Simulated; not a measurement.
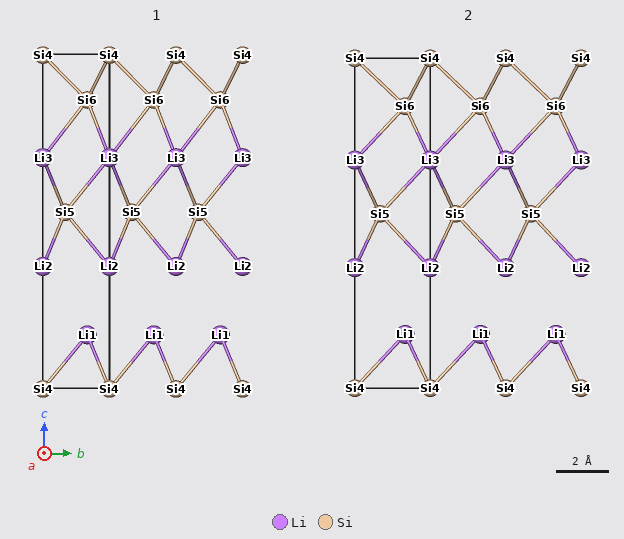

Two geometries of solid LiSi (a generated structure, set up in P3m1) (coarse preliminary run), drawn at one scale. One is the start of a relaxation, the other its converged end. Style: ball-and-stick. Shown: the cell of the calculation, repeated 1 × 3 × 1 with one cell outlined, along the a axis.

Method: DFT PBE, scalar-relativistic, plane waves, PAW. Set-up: plane-wave cutoff 420 eV; k-point mesh 6 × 6 × 2; occupations gaussian; smearing width 0.1 eV; no spin polarisation; cell and atoms relaxed; force threshold 0.04 eV/Å; at most 70 steps.

**Which of the two is the end point?**

Structure 1 is the relaxed one. The atom that moves furthest relative to the cell is Si6 (0.11 Å along +c). Largest moves by element: Si 0.11 Å, Li 0.04 Å. Cell: a = b 3.349 → 2.957 Å (−11.7 %), c 12.689 → 12.840 Å (+1.2 %). Volume −21.1 %. Near-neighbour distances that change, for instance: Si4–Si4 3.349 → 2.957 Å, Si4–Si6 2.670 → 2.427 Å, Li1–Si4 2.832 → 2.691 Å, Li3–Si5 2.832 → 2.709 Å. Bond angles that change, for instance: Li3–Si6–Li3 72.5° → 63.8°, Si6–Li3–Si6 72.5° → 63.8°, Li2–Si5–Li3 93.9° → 101.6°. The space group stays P3m1 (No. 156). Over 8 accepted moves (9 points after the start) the energy falls by 174 meV per atom. Largest force component: 1.8 eV/Å at the start, 0.023 eV/Å at the end. The pressure goes from −6.89 to 0.02 GPa. The SCF was repeated once at an unchanged geometry on a basis and grid sized afresh for the cell, which shifted the energy by 0.1 meV per atom at most. The run took 38 s on 1 thread of Intel(R) Xeon(R) Platinum 8375C CPU @ 2.90GHz (Ice Lake), on a shared host, peak memory 0.37 GiB.
